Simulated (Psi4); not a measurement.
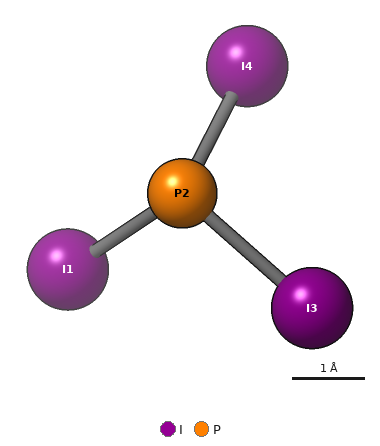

Figure 1. The input geometry (ball-and-stick view, seen at a tilt; atoms are numbered from 1 in the order of the input). Bond lengths as drawn: I–P 2.44 Å.

## Energy and gradient calculation of PI3

PI3 (phosphorus triiodide), SMILES IP(I)I, computed with HF/def2-TZVPP, RHF, core potentials def2 (Psi4 1.11).

The geometry comes from this level: GFN2-xTB.

### The input (calc.py)
```python
import psi4

psi4.set_memory(1600000000)
psi4.set_num_threads(1)
psi4.core.set_output_file('i3p.out', False)

geom = psi4.geometry("""
0 1
I      0.737850     0.258540     2.079430
P      0.703540    -0.047490    -0.342230
I     -0.732840    -2.000610    -0.628710
I     -0.708550     1.789560    -1.108490
symmetry c1
""")

options = {'basis': 'def2-TZVPP', 'reference': 'rhf', 'scf_type': 'df'}
psi4.set_options(options)

energy_value, wavefunction = psi4.gradient("hf", molecule=geom, return_wfn=True)
print('gradient / Eh bohr^-1')
print(energy_value.np.round(6))
print(f'energy = {wavefunction.energy():.10f} Eh')
```

Hardware: 1 thread of Intel Xeon (Sapphire Rapids), 192 GiB of memory available, shared host.

Launched with:
```bash
python calc.py
```

### Output
```
gradient() will perform analytic gradient computation.

   => Loading Basis Set <=

    Name: DEF2-TZVPP
    Role: ORBITAL
    Keyword: BASIS

    !!!  WARNING: ECP capability is in beta. Please check occupations closely.  !!!

         ---------------------------------------------------------
                                   SCF
                              RHF Reference
                        1 Threads,   1525 MiB Core
         ---------------------------------------------------------

  ==> Geometry <==

    Molecular point group: c1
    Full point group: C1

    Geometry (in Angstrom), charge = 0, multiplicity = 1:

       Center              X                  Y                   Z               Mass
    ------------   -----------------  -----------------  -----------------  -----------------
         I            0.901787803508     0.247473953594     1.999684094302   126.904471900000
         P            0.867477803508    -0.058556046406    -0.421975905698    30.973761998420
         I           -0.568902196492    -2.011676046406    -0.708455905698   126.904471900000
         I           -0.544612196492     1.778493953594    -1.188235905698   126.904471900000

  Running in c1 symmetry.

  Rotational constants: A =      0.01761  B =      0.01760  C =      0.00910 [cm^-1]
  Rotational constants: A =    527.84973  B =    527.66488  C =    272.79035 [MHz]
  Nuclear repulsion =  503.572664483327230

  Charge       = 0
  Multiplicity = 1
  Electrons    = 90
  Nalpha       = 45
  Nbeta        = 45

  ==> Algorithm <==

  SCF Algorithm Type is DF.
  DIIS enabled.
  MOM disabled.
  Fractional occupation disabled.
  Guess Type is SAD.
  Energy threshold   = 1.00e-08
  Density threshold  = 1.00e-08
  Integral threshold = 1.00e-12

  ==> Primary Basis <==

  Basis Set: DEF2-TZVPP
    Blend: DEF2-TZVPP
    Number of shells: 62
    Number of basis functions: 192
    Number of Cartesian functions: 225
    Spherical Harmonics?: true
    Max angular momentum: 3

  Core potential: DEF2-TZVPP
    Number of shells: 12
    Number of ECP primitives: 87
    Number of ECP core electrons: 84
    Max angular momentum: 3

   => Loading Basis Set <=

    Name: (DEF2-TZVPP AUX)
    Role: JKFIT
    Keyword: DF_BASIS_SCF

  ==> Integral Setup <==

  DFHelper Memory: AOs need 0.211 GiB; user supplied 1.118 GiB.
  SCF_SUBTYPE=INCORE selected. In-core MEM_DF algorithm will be used.
  Using in-core AOs.

  ==> MemDFJK: Density-Fitted J/K Matrices <==

    J tasked:                   Yes
    K tasked:                   Yes
    wK tasked:                   No
    Memory [MiB]:              1144
    Algorithm:                 Core
    Schwarz Cutoff:           1E-12
    Mask sparsity (%):       8.4147
    Fitting Condition:        1E-10

   => Auxiliary Basis Set <=

  Basis Set: (DEF2-TZVPP AUX)
    Blend: DEF2-UNIVERSAL-JKFIT
    Number of shells: 176
    Number of basis functions: 782
    Number of Cartesian functions: 1082
    Spherical Harmonics?: true
    Max angular momentum: 5

  Minimum eigenvalue in the overlap matrix is 2.9672839888E-03.
  Reciprocal condition number of the overlap matrix is 6.3747417311E-04.
    Using symmetric orthogonalization.

  ==> Pre-Iterations <==

  SCF Guess: Superposition of Atomic Densities via on-the-fly atomic UHF (no occupation information).

   -------------------------
    Irrep   Nso     Nmo
   -------------------------
     A        192     192
   -------------------------
    Total     192     192
   -------------------------

  ==> Iterations <==

                           Total Energy        Delta E     RMS |[F,P]|

   @DF-RHF iter SAD: -1222.07193114448273   -1.22207e+03   0.00000e+00
   @DF-RHF iter   1: -1230.52187131542382   -8.44994e+00   4.52881e-03 DIIS/ADIIS
   @DF-RHF iter   2: -1230.74094238344765   -2.19071e-01   2.14528e-03 DIIS/ADIIS
   @DF-RHF iter   3: -1230.78337159444482   -4.24292e-02   2.56690e-04 DIIS/ADIIS
   @DF-RHF iter   4: -1230.78520624289740   -1.83465e-03   1.69104e-04 DIIS/ADIIS
   @DF-RHF iter   5: -1230.78583294163082   -6.26699e-04   4.66342e-05 DIIS
   @DF-RHF iter   6: -1230.78593764220068   -1.04701e-04   1.81770e-05 DIIS
   @DF-RHF iter   7: -1230.78595388209692   -1.62399e-05   6.16793e-06 DIIS
   @DF-RHF iter   8: -1230.78595732521876   -3.44312e-06   3.06622e-06 DIIS
   @DF-RHF iter   9: -1230.78595826751371   -9.42295e-07   7.20182e-07 DIIS
   @DF-RHF iter  10: -1230.78595834353405   -7.60203e-08   1.56152e-07 DIIS
   @DF-RHF iter  11: -1230.78595834547809   -1.94404e-09   3.83551e-08 DIIS
   @DF-RHF iter  12: -1230.78595834557245   -9.43601e-11   1.08890e-08 DIIS
   @DF-RHF iter  13: -1230.78595834558519   -1.27329e-11   3.52515e-09 DIIS
  Energy and wave function converged.

  ==> Post-Iterations <==

    Orbital Energies [Eh]
    ---------------------

    Doubly Occupied:

       1A    -80.064727     2A     -7.754788     3A     -7.754736
       4A     -7.754719     5A     -7.600667     6A     -5.608637
       7A     -5.608584     8A     -5.608568     9A     -5.600017
      10A     -5.599964    11A     -5.599947    12A     -5.599812
      13A     -5.599759    14A     -5.599742    15A     -5.491777
      16A     -5.491776    17A     -5.490795    18A     -2.304455
      19A     -2.304362    20A     -2.304328    21A     -2.300304
      22A     -2.300253    23A     -2.300220    24A     -2.300116
      25A     -2.300062    26A     -2.300044    27A     -2.290483
      28A     -2.290476    29A     -2.290429    30A     -2.290423
      31A     -2.290412    32A     -2.290405    33A     -0.990965
      34A     -0.905892    35A     -0.905816    36A     -0.738288
      37A     -0.499064    38A     -0.499017    39A     -0.472493
      40A     -0.409702    41A     -0.409688    42A     -0.376236
      43A     -0.376207    44A     -0.369040    45A     -0.347093

    Virtual:

      46A      0.010800    47A      0.047918    48A      0.048011
      49A      0.214220    50A      0.214226    51A      0.226520
      52A      0.230131    53A      0.230153    54A      0.245055
      55A      0.245102    56A      0.248721    57A      0.279786
      58A      0.279804    59A      0.294138    60A      0.299515
      61A      0.299548    62A      0.310281    63A      0.316676
      64A      0.335415    65A      0.335441    66A      0.342672
      67A      0.375815    68A      0.397124    69A      0.397154
      70A      0.410935    71A      0.504763    72A      0.504802
      73A      0.523488    74A      0.523544    75A      0.534746
      76A      0.560469    77A      0.608391    78A      0.608413
      79A      0.635965    80A      0.652943    81A      0.653012
      82A      0.825076    83A      0.825129    84A      0.932819
      85A      1.030692    86A      1.051246    87A      1.054025
      88A      1.054037    89A      1.068349    90A      1.068364
      91A      1.105129    92A      1.105149    93A      1.114877
      94A      1.116106    95A      1.116262    96A      1.116300
      97A      1.118758    98A      1.119195    99A      1.119230
     100A      1.159147   101A      1.178718   102A      1.191668
     103A      1.191712   104A      1.202277   105A      1.202308
     106A      1.366169   107A      1.366185   108A      1.373723
     109A      1.389458   110A      1.389474   111A      1.414791
     112A      1.487755   113A      1.487803   114A      1.500100
     115A      1.539608   116A      1.539694   117A      1.558182
     118A      1.577717   119A      1.577838   120A      1.620238
     121A      1.620271   122A      1.626247   123A      1.648032
     124A      1.664308   125A      1.665180   126A      1.665212
     127A      1.673667   128A      1.677265   129A      1.677316
     130A      1.679840   131A      1.689897   132A      1.689927
     133A      1.794551   134A      1.794594   135A      1.816576
     136A      1.848943   137A      1.862490   138A      1.862724
     139A      1.885374   140A      1.936811   141A      1.936879
     142A      2.377803   143A      2.475471   144A      2.475943
     145A      3.465104   146A      3.465130   147A      3.470561
     148A      3.470897   149A      3.470921   150A      3.471750
     151A      3.472053   152A      3.472073   153A      3.476051
     154A      3.478472   155A      3.478484   156A      3.482303
     157A      3.546254   158A      3.550919   159A      3.550971
     160A      3.586071   161A      3.604542   162A      3.604579
     163A      3.739528   164A      3.783927   165A      3.783984
     166A      4.520233   167A      4.725458   168A      4.725538
     169A      6.149387   170A      6.162889   171A      6.162904
     172A      6.229733   173A      6.229745   174A      7.921780
     175A      8.109174   176A      8.109417   177A     13.969063
     178A     35.183929   179A     35.184882   180A     35.184912
     181A     35.189566   182A     35.189590   183A     35.203561
     184A     35.301437   185A     35.301491   186A     35.376188
     187A     43.309435   188A     43.484940   189A     43.485002
     190A    118.623481   191A    118.669406   192A    118.669427

    Final Occupation by Irrep:
              A
    DOCC [    45 ]
    NA   [    45 ]
    NB   [    45 ]

  @DF-RHF Final Energy: -1230.78595834558519

   => Energetics <=

    Nuclear Repulsion Energy =            503.5726644833272303
    One-Electron Energy =               -3029.5466707967188995
    Two-Electron Energy =                1295.1880479678065967
    Total Energy =                      -1230.7859583455851862

Computation Completed

Properties will be evaluated at   0.000000,   0.000000,   0.000000 [a0]

Properties computed using the SCF density matrix

 Multipole Moments:

 ------------------------------------------------------------------------------------
     Multipole            Electronic (a.u.)      Nuclear  (a.u.)        Total (a.u.)
 ------------------------------------------------------------------------------------

 L = 1.  Multiply by 2.5417464519 to convert [e a0] to [Debye]
 Dipole X            :        -14.5811537           14.5868003            0.0056466
 Dipole Y            :          0.9854279           -0.9846308            0.0007971
 Dipole Z            :          7.0922243           -7.0956032           -0.0033789
 Magnitude           :                                                    0.0066285

 ------------------------------------------------------------------------------------

	total time  =         11 seconds =       0.18 minutes

         ------------------------------------------------------------
                                   SCF GRAD
         ------------------------------------------------------------

  ==> Geometry <==

    Molecular point group: c1
    Full point group: C1

    Geometry (in Angstrom), charge = 0, multiplicity = 1:

       Center              X                  Y                   Z               Mass
    ------------   -----------------  -----------------  -----------------  -----------------
         I            0.901787803508     0.247473953594     1.999684094302   126.904471900000
         P            0.867477803508    -0.058556046406    -0.421975905698    30.973761998420
         I           -0.568902196492    -2.011676046406    -0.708455905698   126.904471900000
         I           -0.544612196492     1.778493953594    -1.188235905698   126.904471900000

  Nuclear repulsion =  503.572664483327230

  ==> Basis Set <==

  Basis Set: DEF2-TZVPP
    Blend: DEF2-TZVPP
    Number of shells: 62
    Number of basis functions: 192
    Number of Cartesian functions: 225
    Spherical Harmonics?: true
    Max angular momentum: 3

  Core potential: DEF2-TZVPP
    Number of shells: 12
    Number of ECP primitives: 87
    Number of ECP core electrons: 84
    Max angular momentum: 3

  ==> DFJKGrad: Density-Fitted SCF Gradients <==

    Gradient:                    1
    J tasked:                  Yes
    K tasked:                  Yes
    wK tasked:                  No
    Integrals threads:           1
    Memory [MiB]:             1144
    Schwarz Cutoff:          1E-12
    Fitting Condition:       1E-10

   => Auxiliary Basis Set <=

  Basis Set: (DEF2-TZVPP AUX)
    Blend: DEF2-UNIVERSAL-JKFIT
    Number of shells: 176
    Number of basis functions: 782
    Number of Cartesian functions: 1082
    Spherical Harmonics?: true
    Max angular momentum: 5

  -Total Gradient:
     Atom            X                  Y                   Z
    ------   -----------------  -----------------  -----------------
       1        0.000335792130    -0.000375997291    -0.002913796770
       2       -0.004355425049     0.000427670188     0.002052108886
       3        0.001973404178     0.002165324720     0.000138075129
       4        0.002046228734    -0.002216997618     0.000723612749

	total time  =         12 seconds =       0.20 minutes
```

### Standard output
```
gradient / Eh bohr^-1
[[ 0.000336 -0.000376 -0.002914]
 [-0.004355  0.000428  0.002052]
 [ 0.001973  0.002165  0.000138]
 [ 0.002046 -0.002217  0.000724]]
energy = -1230.7859583456 Eh
```

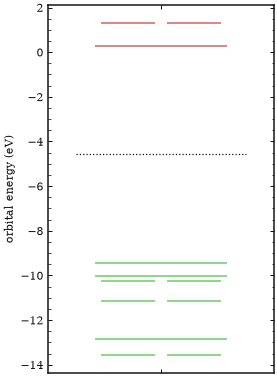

Figure 2. Orbital energies near the frontier; the dotted line parts filled from empty levels, and levels within 0.02 eV of each other stand side by side. Highest filled −9.44 eV, lowest empty 0.29 eV, 9.73 eV apart.

### Results in brief

```json
{"quantity": "outcome", "value": "converged"}
{"quantity": "total energy", "value": "−1230.785958 hartree"}
{"quantity": "basis functions", "value": "192"}
{"quantity": "largest force", "value": "0.249 eV/Å"}
{"quantity": "HOMO", "value": "−9.44 eV"}
{"quantity": "LUMO", "value": "0.29 eV"}
{"quantity": "dipole moment", "value": "0.02 D"}
{"quantity": "wall time", "value": "24 s"}
{"quantity": "peak memory", "value": "0.52 GiB"}
```
